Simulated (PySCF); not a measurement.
Molecule: C₇H₄ClF₃O, SMILES FC(F)(F)Oc1ccc(Cl)cc1.

```xyz
16

F     -2.4662     1.6042    -0.3958
C     -2.6822     0.3954     0.1198
F     -2.6986     0.5263     1.4480
F     -3.8666    -0.0268    -0.2699
O     -1.7735    -0.5056    -0.2943
C     -0.4191    -0.3038    -0.1327
C      0.3941    -1.1931    -0.8324
C      1.7767    -1.0925    -0.7392
C      2.3413    -0.0934     0.0540
Cl     4.0620     0.0488     0.1713
C      1.5268     0.7926     0.7540
C      0.1404     0.6907     0.6675
H     -0.0744    -1.9617    -1.4492
H      2.4212    -1.7842    -1.2834
H      1.9795     1.5677     1.3739
H     -0.4826     1.3862     1.2282
```

GIAO shifts, PBE0/pcSseg-1 (IEF-PCM acetone) with PySCF 2.14.0, at a PBE0-D3(BJ)/def2-SVP geometry (no frequency check), against TMS for ¹³C computed at the same level. fully decoupled, line heights follow the number of nuclei, widths are arbitrary (no quadrupolar broadening); values of one conformer, averaged over nuclei that symmetry or rotation about single bonds exchange, these motions taken as fast; other conformers aren't averaged in.

Which ¹³C signals does it give?

5 signals.


```csv
δ (ppm),nuclei,atoms
154.7,1,C6
140.7,1,C9
137.8,2,"C8, C11"
127.7,1,C2
124.0,2,"C7, C12"
```

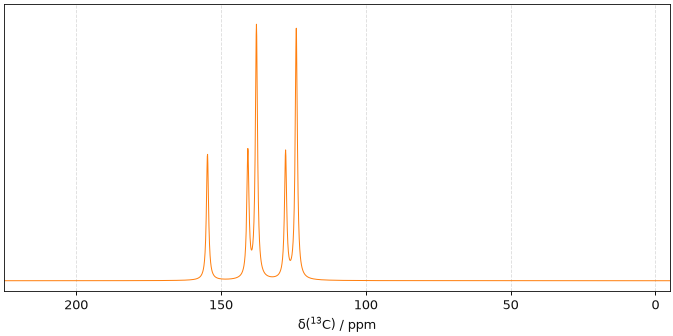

Run time: the PBE0/pcSseg-1 NMR shielding run behind this (16 atoms in its input) took 71 s of wall time on one thread (processor not recorded).
